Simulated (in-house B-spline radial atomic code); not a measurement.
Computed with an in-house B-spline radial code: scalar-relativistic (spin-free one-electron X2C) CAM-B3LYP, spin-polarised, spherical fractional occupations, Fermi nucleus, basis-set limit. The occupation of the 5f shell is varied from Pa⁵⁺ ([Rn]) to Pa⁴⁺ ([Rn] 5f1 (high spin)), with spherical fractional occupations. Wanted, and plotted below: the total energy less the straight line between the end points, and the eigenvalue of 5f↑ (the dashed line is minus the energy to take the whole electron out).

The curve is convex (below the straight line), with the largest deviation among the points computed, −1.70 eV, at 0.5. The end points differ by 41.9 eV, the energy to take the electron out. The eigenvalue, which is the slope of the energy (Janak's theorem), moves from −48.1 eV at 0.05 to −35.2 eV at 1; for a straight line it would stay constant, and a parabola would sag by an eighth of this change, scaled to a whole electron, 1.69 eV. Convexity is the mark of the delocalisation error, which puts fractional charges too low; for p, d and f shells the spherical spreading of the fraction adds to it. Exact exchange at spherical fractional occupations leaves self-interaction in partly filled shells, which adds to the curvature.

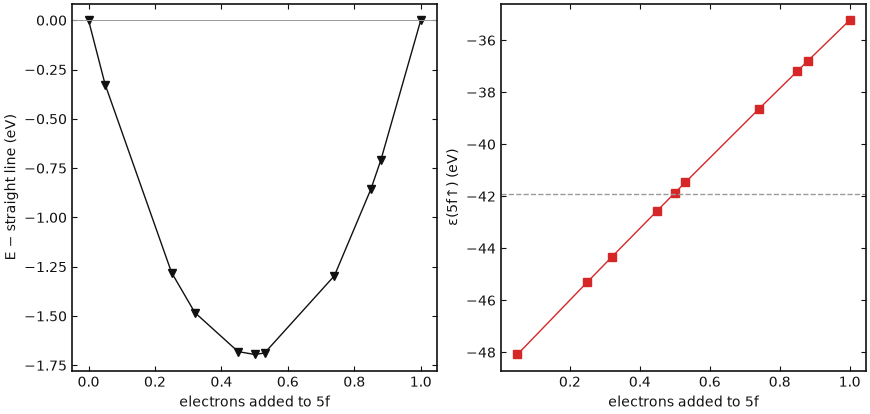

Cost: 11 timed runs behind this took 2.8 to 4.1 s of wall time each (median 3.2 s), on one thread (processor not recorded).
